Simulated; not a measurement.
Geometry relaxation, with input and output: AlH4O3F

- system: AlH4O3F
- method: RHF/def2-SVP

The input holds or restrains some coordinates. It belongs to a series of runs on one base structure; here: pulled along the bonds that form and break, towards end B. Figures and captions count atoms from 1; the log counts them from 0 in places.

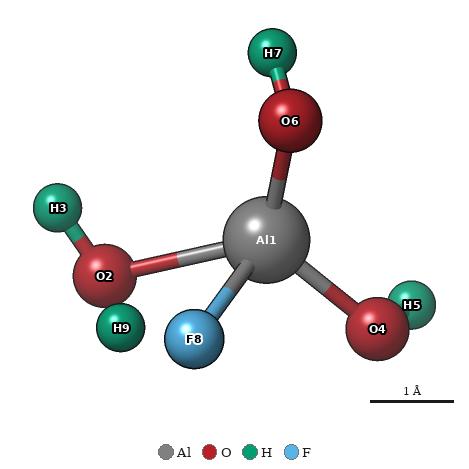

*The starting structure (ball-and-stick view, seen at a tilt; atoms are numbered from 1 in the order of the input). Sticks mark near contacts.*

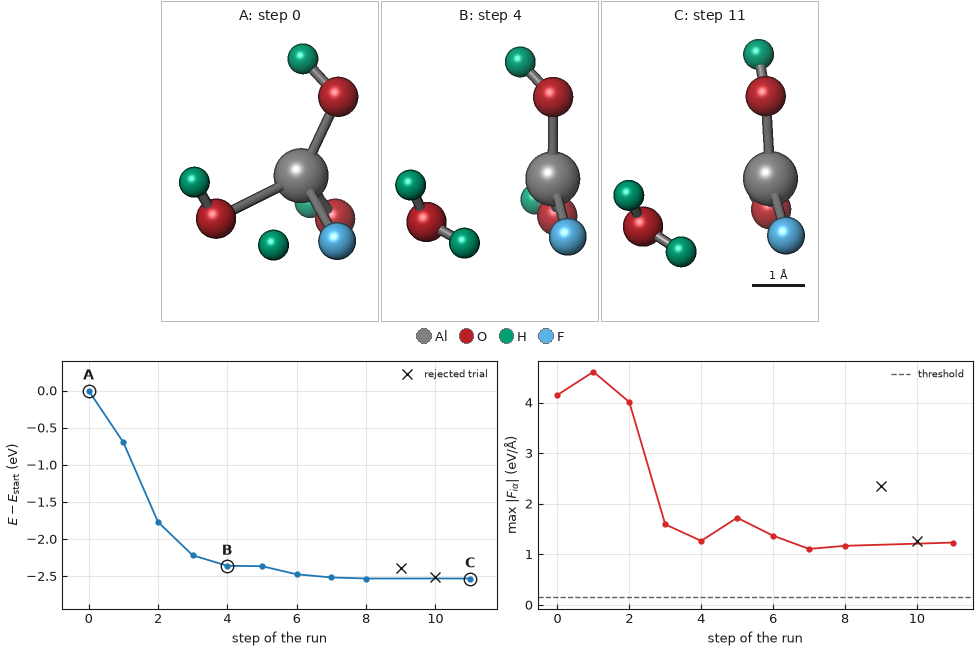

*Frames of the restrained relaxation (ball-and-stick view, seen at a tilt) above the curves, on which the letters mark them (the first geometry is step 0 here and step 1 in the log).*

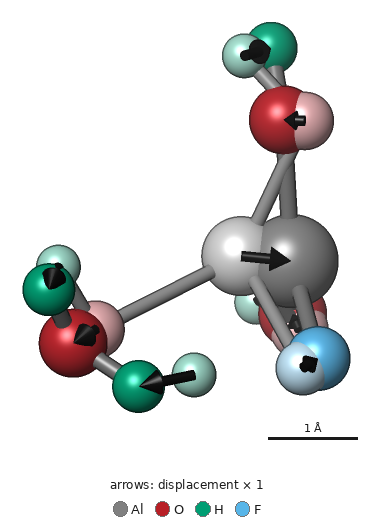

*Start (faint) and end (solid) with the displacements as black arrows, at true length (ball-and-stick view, seen at a tilt). The two geometries are laid on each other by the best rigid fit.*

After 11 geometry steps the energy has fallen by 2.531 eV. Largest force component: 4.1 eV/Å at the start, 1.2 eV/Å at the end. The line search rejected the trial steps at points 9, 10 (counted from 0) and went back. The largest move after the best rigid fit is that of H9, 0.67 Å. Largest moves by element: H 0.67 Å, Al 0.57 Å, O 0.42 Å, F 0.24 Å. Distances before and after: Al1–O2 2.130 → 2.964 Å, O2–H9 1.325 → 0.973 Å, Al1–F8 1.990 → 1.673 Å, Al1–O4 1.780 → 1.670 Å. New bonds form: O2–H9 (1.32 → 0.97 Å). Bonds break: Al1–O2 (2.13 → 2.96 Å). Among the angles that change: Al1–O4–H5 109.5° → 136.4°, Al1–O6–H7 109.5° → 134.4°, O4–Al1–F8 96.8° → 116.2°. (Atoms are counted from 1 in the order of the input.)

The input that produced these results follows, with the program's output.

Input file
```yaml
crystal:
  periodic: [false, false, false]
  atoms:
    - { symbol: Al, position_ang: [0.0, 0.0, 0.0] }
    - { symbol: O, position_ang: [0.0, 0.0, 2.13] }
    - { symbol: H, position_ang: [-0.9095, -0.2814, 2.4671] }
    - { symbol: O, position_ang: [1.5415, 0.0, -0.89] }
    - { symbol: H, position_ang: [1.8414, -0.9519, -1.0449] }
    - { symbol: O, position_ang: [-1.5415, 0.0, -0.89] }
    - { symbol: H, position_ang: [-2.0512, -0.8467, -0.6815] }
    - { symbol: F, position_ang: [0.0892, 1.8864, 0.6275] }
    - { symbol: H, position_ang: [0.0593, 1.2535, 1.7062] }
basis:
  gaussian: { orbitals: def2-SVP }
hamiltonian:
  xc: hf
relax:
  f_tol: 0.15
  max_steps: 25
  restrain:
    - { distance: [0, 7], at: 1.69, k: 30.0 }
    - { distance: [8, 1], at: 1.01, k: 30.0 }
    - { distance: [0, 1], at: 2.98, k: 30.0 }
    - { distance: [8, 7], at: 2.12, k: 30.0 }
```

Launched with:
```bash
dft run input.yaml --threads 1 --pin off --max-ram 2048MiB --backend cpu --events-out ev --progress --plain --runs-dir out
```

Output
```
The last accepted step is kept in [file] (removed where the run ends without a failure and the disk answers)
Engine: dft, aarch64-unknown-linux-gnu
Functional definition: HF
  exchange = exact_x
  correlation = 0
942 factors; integrals over basis functions are off by at most 3.9e-4 eV
mean field evaluation 1: about -15451.2003 eV, gradient 5.7e1 eV
mean field evaluation 2: about -15451.2401 eV, gradient 5.7e1 eV
mean field evaluation 4: about -15457.2582 eV, gradient 3.0e0 eV
mean field evaluation 8: about -15457.2983 eV, gradient 8.5e-2 eV
mean field -15457.29840230 eV, -568.0452389514 hartree, gradient 2.2e-5 eV, S^2 0.000000; 0 other end points of the search recorded, 0 dependent functions left out
the calculation of the forces begins
reference -15457.29840230 eV, -568.0452389514 hartree; 25, 25 occupied and 69, 69 virtual orbitals, 942 factors
relax step   1: F+E_penalty+E_count = -15457.29840230 eV  Δ(F+E_penalty+E_count) = +0.000e0 eV  max|allowed force component| = 4.149e0 eV/Å  E_restraint = 24.99862606 eV  max|allowed force component, restraints' pulls added| = 2.469e1 eV/Å  Δτ_max = 0.0000 Å  (36 SCF iters, accepted)
  distance Al 0 - F 7 = 1.9900 Å
  distance H 8 - O 1 = 1.3245 Å
  distance Al 0 - O 1 = 2.1300 Å
  distance H 8 - F 7 = 1.2510 Å
these checks for a lower state are left out or cut short: starts, cluster_reference, orbital_swaps, neighbouring_geometries, increment
942 factors; integrals over basis functions are off by at most 7.1e-4 eV
mean field evaluation 16: about -15457.9938 eV, gradient 6.8e-1 eV
mean field -15457.99458306 eV, -568.0708231225 hartree, gradient 6.9e-5 eV, S^2 0.000000; 0 other end points of the search recorded, 0 dependent functions left out
[... from here on the field's lines of each further geometry are left out, up to the last ...]
relax step   2: F+E_penalty+E_count = -15457.99458306 eV  Δ(F+E_penalty+E_count) = -6.962e-1 eV  max|allowed force component| = 4.608e0 eV/Å  E_restraint = 10.00755321 eV  max|allowed force component, restraints' pulls added| = 1.856e1 eV/Å  Δτ_max = 0.1933 Å  (39 SCF iters, accepted)
relax step   3: F+E_penalty+E_count = -15459.06790880 eV  Δ(F+E_penalty+E_count) = -1.073e0 eV  max|allowed force component| = 4.009e0 eV/Å  E_restraint = 2.59212430 eV  max|allowed force component, restraints' pulls added| = 8.384e0 eV/Å  Δτ_max = 0.1948 Å  (31 SCF iters, accepted)
relax step   4: F+E_penalty+E_count = -15459.51703025 eV  Δ(F+E_penalty+E_count) = -4.491e-1 eV  max|allowed force component| = 1.592e0 eV/Å  E_restraint = 0.17178381 eV  max|allowed force component, restraints' pulls added| = 2.474e0 eV/Å  Δτ_max = 0.1944 Å  (31 SCF iters, accepted)
relax step   5: F+E_penalty+E_count = -15459.65904403 eV  Δ(F+E_penalty+E_count) = -1.420e-1 eV  max|allowed force component| = 1.265e0 eV/Å  E_restraint = 0.08192993 eV  max|allowed force component, restraints' pulls added| = 1.466e0 eV/Å  Δτ_max = 0.2000 Å  (32 SCF iters, accepted)
relax step   6: F+E_penalty+E_count = -15459.66364975 eV  Δ(F+E_penalty+E_count) = -4.606e-3 eV  max|allowed force component| = 1.722e0 eV/Å  E_restraint = 0.02378982 eV  max|allowed force component, restraints' pulls added| = 1.722e0 eV/Å  Δτ_max = 0.1925 Å  (32 SCF iters, accepted)
relax step   7: F+E_penalty+E_count = -15459.77332320 eV  Δ(F+E_penalty+E_count) = -1.097e-1 eV  max|allowed force component| = 1.368e0 eV/Å  E_restraint = 0.02937865 eV  max|allowed force component, restraints' pulls added| = 3.084e-1 eV/Å  Δτ_max = 0.1999 Å  (31 SCF iters, accepted)
relax step   8: F+E_penalty+E_count = -15459.81564419 eV  Δ(F+E_penalty+E_count) = -4.232e-2 eV  max|allowed force component| = 1.107e0 eV/Å  E_restraint = 0.03153783 eV  max|allowed force component, restraints' pulls added| = 1.914e-1 eV/Å  Δτ_max = 0.2000 Å  (32 SCF iters, accepted)
relax step   9: F+E_penalty+E_count = -15459.82995257 eV  Δ(F+E_penalty+E_count) = -1.431e-2 eV  max|allowed force component| = 1.168e0 eV/Å  E_restraint = 0.03047638 eV  max|allowed force component, restraints' pulls added| = 5.097e-2 eV/Å  Δτ_max = 0.1781 Å  (31 SCF iters, accepted)
relax step  10: F+E_penalty+E_count = -15459.69228125 eV  Δ(F+E_penalty+E_count) = +1.377e-1 eV  max|allowed force component| = 2.354e0 eV/Å  E_restraint = 0.02542811 eV  max|allowed force component, restraints' pulls added| = 2.354e0 eV/Å  Δτ_max = 0.1926 Å  (32 SCF iters, rejected (line search))
relax step  11: F+E_penalty+E_count = -15459.81031570 eV  Δ(F+E_penalty+E_count) = +1.964e-2 eV  max|allowed force component| = 1.254e0 eV/Å  E_restraint = 0.02871030 eV  max|allowed force component, restraints' pulls added| = 1.021e0 eV/Å  Δτ_max = 0.0956 Å  (31 SCF iters, rejected (line search))
the calculation of the forces begins
reference -15459.82981912 eV, -568.1382668037 hartree; 25, 25 occupied and 69, 69 virtual orbitals, 942 factors
relax step  12: F+E_penalty+E_count = -15459.82981912 eV  Δ(F+E_penalty+E_count) = +1.334e-4 eV  max|allowed force component| = 1.232e0 eV/Å  E_restraint = 0.02965645 eV  max|allowed force component, restraints' pulls added| = 9.763e-2 eV/Å  Δτ_max = 0.0409 Å  (32 SCF iters, accepted)
  distance Al 0 - F 7 = 1.6726 Å
  distance H 8 - O 1 = 0.9726 Å
  distance Al 0 - O 1 = 2.9639 Å
  distance H 8 - F 7 = 2.1241 Å
942 factors; integrals over basis functions are off by at most 1.0e-3 eV
mean field evaluation 96: about -15459.8298 eV, gradient 2.1e-5 eV
mean field -15459.82981912 eV, -568.1382668037 hartree, gradient 6.4e-5 eV, S^2 0.000000; 1 other end points of the search recorded, 0 dependent functions left out
the calculation of the forces begins
reference -15459.82981912 eV, -568.1382668037 hartree; 25, 25 occupied and 69, 69 virtual orbitals, 942 factors
Total energy: -15459.82981912 eV, -568.1382668037 hartree
Atom 0 at     0.026676     0.398287    -0.412140 Å, force     0.056478     0.398198     0.749127 eV/Å
Atom 1 at    -0.076679     0.090588     2.533953 Å, force     0.048978     1.231552    -0.662749 eV/Å
Atom 2 at    -0.970313     0.006123     2.838629 Å, force     0.092169    -0.004217    -0.029947 eV/Å
Atom 3 at     1.485897    -0.208585    -0.951265 Å, force    -0.049174     0.014526    -0.013698 eV/Å
Atom 4 at     1.776457    -0.979559    -1.399526 Å, force     0.014442    -0.020735     0.000444 eV/Å
Atom 5 at    -1.503369    -0.192962    -0.743390 Å, force    -0.000825    -0.015790    -0.013356 eV/Å
Atom 6 at    -1.832929    -0.956757    -1.179266 Å, force     0.005114     0.020473     0.006729 eV/Å
Atom 7 at     0.087719     1.864431     0.390629 Å, force    -0.039579    -0.396631    -0.347019 eV/Å
Atom 8 at     0.035741     1.038334     2.346776 Å, force    -0.127604    -1.227377     0.310469 eV/Å
Dipole moment:    -0.307755    -0.513386    -0.255138 e Å
```

Trajectory as extended XYZ (Å, eV, eV/Å), 12 frames, from step=1 to step=12
```
9
Properties=species:S:1:pos:R:3:forces:R:3 step=1 energy=-15457.29840
Al    0.0000    0.0000    0.0000    0.5691   3.9560  -0.1869
O     0.0000    0.0000    2.1300   -2.6846   0.8391  -2.6446
H    -0.9095   -0.2814    2.4671    2.7231   1.1031  -0.7333
O     1.5415    0.0000   -0.8900   -0.9797  -4.1490   1.0847
H     1.8414   -0.9519   -1.0449   -0.5153   3.0402   0.1751
O    -1.5415    0.0000   -0.8900    0.1513  -3.7660   2.4360
H    -2.0512   -0.8467   -0.6815    1.1232   2.6935  -0.9869
F     0.0892    1.8864    0.6275   -0.1684  -2.6004   1.6683
H     0.0593    1.2535    1.7062   -0.2188  -1.1165  -0.8124
9
Properties=species:S:1:pos:R:3:forces:R:3 step=2 energy=-15457.99458
Al    0.0067    0.1156   -0.1542    0.4466   4.6076   0.1128
O    -0.0037    0.0506    2.2891   -0.7027   2.9498  -3.5461
H    -0.9043   -0.2732    2.4745    1.1914   1.1851  -0.0185
O     1.5593   -0.0258   -0.9016   -0.8997  -2.4812   0.7361
H     1.8396   -0.9410   -1.0447    0.0727   1.3285  -0.1158
O    -1.5598   -0.0235   -0.8939    0.5681  -2.2703   1.6298
H    -2.0448   -0.8363   -0.6842    0.2955   1.2396  -0.6481
F     0.0878    1.8705    0.4908   -0.2490  -2.6584  -0.0278
H     0.0485    1.1232    1.8486   -0.7229  -3.9008   1.8777
9
Properties=species:S:1:pos:R:3:forces:R:3 step=3 energy=-15459.06791
Al    0.0129    0.2174   -0.2788    0.1037   4.0091   0.2533
O    -0.0021    0.0830    2.3830   -0.2555   0.8304  -2.0011
H    -0.8984   -0.2558    2.4791    0.7001   1.0385   0.0897
O     1.5588   -0.0462   -0.9004   -0.3767  -1.4346   0.3233
H     1.8420   -0.9364   -1.0466    0.3677   0.2279  -0.2429
O    -1.5585   -0.0418   -0.8845    0.5285  -1.2556   0.9298
H    -2.0437   -0.8314   -0.6881   -0.1568   0.2846  -0.3710
F     0.0858    1.8616    0.3548   -0.2721  -1.9507  -0.2054
H     0.0323    1.0095    2.0059   -0.6390  -1.7497   1.2243
9
Properties=species:S:1:pos:R:3:forces:R:3 step=4 energy=-15459.51703
Al    0.0172    0.3452   -0.4253    0.0051   1.5916   0.0817
O    -0.0028    0.0661    2.4630    0.1768  -0.5006  -0.8245
H    -0.9003   -0.2340    2.5020   -0.0222   0.4414   0.1688
O     1.5707   -0.0757   -0.9098   -0.5302  -0.5548   0.1461
H     1.8521   -0.9571   -1.0539    0.3687  -0.2575  -0.2261
O    -1.5609   -0.0649   -0.8820    0.7111  -0.4444   0.4722
H    -2.0431   -0.8456   -0.6870   -0.2356  -0.1373  -0.1951
F     0.0787    1.8645    0.2709   -0.1859  -0.3134   0.1233
H     0.0175    0.9613    2.1464   -0.2878   0.1749   0.2536
9
Properties=species:S:1:pos:R:3:forces:R:3 step=5 energy=-15459.65904
Al    0.0753    0.3778   -0.4897   -0.2054   1.2649   0.8265
O    -0.0900    0.0508    2.4156   -1.2449   0.1827  -0.3453
H    -1.0017   -0.1695    2.6618    1.2554   0.4302  -0.2744
O     1.5960   -0.0894   -1.0308   -0.4646  -0.4416   0.0720
H     1.8533   -0.9715   -1.2206    0.2604  -0.1295  -0.2018
O    -1.5184   -0.0830   -0.8243    0.6549  -0.3008   0.1729
H    -1.9607   -0.8923   -0.6465   -0.1315  -0.0544  -0.1579
F     0.1609    1.8412    0.3255   -0.1196  -0.3042  -0.2925
H    -0.0855    0.9957    2.2334   -0.0047  -0.6473   0.2007
9
Properties=species:S:1:pos:R:3:forces:R:3 step=6 energy=-15459.66365
Al    0.0970    0.4408   -0.5120   -0.1455   0.7165   0.6630
O    -0.1849   -0.0357    2.4092   -1.3865   1.4275  -0.1243
H    -1.0800   -0.0736    2.8093    1.7225   0.1203  -0.8287
O     1.5929   -0.0863   -1.0667   -0.3615  -0.3168   0.1002
H     1.8376   -0.9697   -1.2760    0.1455   0.0019  -0.1410
O    -1.4742   -0.0980   -0.7817    0.3581  -0.2194   0.0305
H    -1.8863   -0.9263   -0.6137   -0.0492   0.0291  -0.1256
F     0.1830    1.9052    0.2919   -0.0531  -0.3824  -0.1752
H    -0.0559    0.9034    2.1641   -0.2304  -1.3768   0.6009
9
Properties=species:S:1:pos:R:3:forces:R:3 step=7 energy=-15459.77332
Al    0.0486    0.4842   -0.4931    0.1665   0.3549   0.9782
O    -0.0870    0.0196    2.4281    0.1306   1.3681  -0.7734
H    -0.9564   -0.1012    2.7761   -0.1089  -0.0318   0.0613
O     1.5303   -0.1609   -0.9218    0.0568  -0.3084  -0.1925
H     1.7496   -1.0133   -1.2642   -0.0098   0.2894   0.0581
O    -1.4593   -0.1141   -0.8804   -0.1841  -0.1389   0.0302
H    -1.8700   -0.9569   -0.8105    0.0059   0.0774  -0.1230
F     0.0967    1.9295    0.3490   -0.0421  -0.3644  -0.4024
H    -0.0233    0.9732    2.2414   -0.0149  -1.2463   0.3635
9
Properties=species:S:1:pos:R:3:forces:R:3 step=8 energy=-15459.81564
Al    0.0390    0.4262   -0.4376   -0.0697   0.4125   0.8154
O    -0.1214    0.0419    2.4964    0.3372   1.1066  -0.6935
H    -1.0104    0.0420    2.8187   -0.0340   0.0174  -0.0020
O     1.5139   -0.1920   -0.9179    0.0055  -0.0525  -0.0753
H     1.7654   -0.9548   -1.4047    0.0313   0.0121   0.0132
O    -1.4820   -0.1529   -0.8252   -0.0635  -0.1881   0.0120
H    -1.8454   -1.0033   -1.0035    0.0758   0.1914  -0.0310
F     0.0885    1.8807    0.3897   -0.0050  -0.4212  -0.3739
H     0.0817    0.9721    2.3086   -0.2777  -1.0783   0.3351
9
Properties=species:S:1:pos:R:3:forces:R:3 step=9 energy=-15459.82995
Al    0.0211    0.3976   -0.4085    0.0382   0.3908   0.7162
O    -0.0818    0.0801    2.5377    0.2074   1.1676  -0.7121
H    -0.9807    0.0353    2.8299   -0.0081  -0.0093   0.0071
O     1.4855   -0.2063   -0.9364   -0.0275  -0.0144  -0.0337
H     1.7749   -0.9683   -1.4017    0.0054   0.0039   0.0205
O    -1.5043   -0.1951   -0.7564    0.0265   0.0510   0.0351
H    -1.8335   -0.9660   -1.1773   -0.0179  -0.0375  -0.0285
F     0.0765    1.8637    0.3949   -0.0348  -0.4080  -0.3324
H     0.0714    1.0190    2.3421   -0.1891  -1.1440   0.3278
9
Properties=species:S:1:pos:R:3:forces:R:3 step=10 energy=-15459.69228 accepted=F
Al    0.0054    0.3672   -0.3803    0.3078   0.4410   0.6606
O    -0.0407    0.1236    2.5771   -0.1177   1.3606  -0.6988
H    -0.9435    0.0192    2.8534    0.1944  -0.0112  -0.0334
O     1.4566   -0.2200   -0.9653   -0.0548  -0.0678  -0.0412
H     1.7849   -0.9886   -1.3954   -0.0640   0.1008   0.0869
O    -1.5249   -0.2429   -0.6795   -1.1406  -2.2922  -2.3537
H    -1.8214   -0.9184   -1.3635    0.9901   2.2224   2.3358
F     0.0657    1.8450    0.3988   -0.0315  -0.3734  -0.2932
H     0.0470    1.0748    2.3791   -0.0837  -1.3802   0.3370
9
Properties=species:S:1:pos:R:3:forces:R:3 step=11 energy=-15459.81032 accepted=F
Al    0.0135    0.3830   -0.3946    0.1572   0.4077   0.6907
O    -0.0614    0.1014    2.5566    0.0619   1.2538  -0.7051
H    -0.9627    0.0263    2.8395    0.0757  -0.0180  -0.0094
O     1.4710   -0.2121   -0.9526   -0.0452  -0.0244  -0.0289
H     1.7800   -0.9794   -1.3968   -0.0203   0.0343   0.0428
O    -1.5145   -0.2198   -0.7151   -0.4969  -1.0206  -0.8154
H    -1.8272   -0.9414   -1.2694    0.4395   1.0024   0.8099
F     0.0718    1.8550    0.3965   -0.0369  -0.3924  -0.3121
H     0.0587    1.0467    2.3602   -0.1348  -1.2427   0.3274
9
Properties=species:S:1:pos:R:3:forces:R:3 step=12 energy=-15459.82982
Al    0.0267    0.3983   -0.4121    0.0565   0.3982   0.7491
O    -0.0767    0.0906    2.5340    0.0490   1.2316  -0.6627
H    -0.9703    0.0061    2.8386    0.0922  -0.0042  -0.0299
O     1.4859   -0.2086   -0.9513   -0.0492   0.0145  -0.0137
H     1.7765   -0.9796   -1.3995    0.0144  -0.0207   0.0004
O    -1.5034   -0.1930   -0.7434   -0.0008  -0.0158  -0.0134
H    -1.8329   -0.9568   -1.1793    0.0051   0.0205   0.0067
F     0.0877    1.8644    0.3906   -0.0396  -0.3966  -0.3470
H     0.0357    1.0383    2.3468   -0.1276  -1.2274   0.3105
```

Results in brief

| quantity | value |
| --- | --- |
| outcome | converged under the restraints of the input |
| total energy | −15459.8298 eV |
| mean-field energy | −15459.8298 eV |
| largest force (length of the vector) at the end, held atoms and coordinates included | 1.399 eV/Å |
| hardware | 1 thread of Arm Neoverse V1, 24 GiB of memory available, shared host |
| wall time | 25 s |
| peak memory | 0.17 GiB |
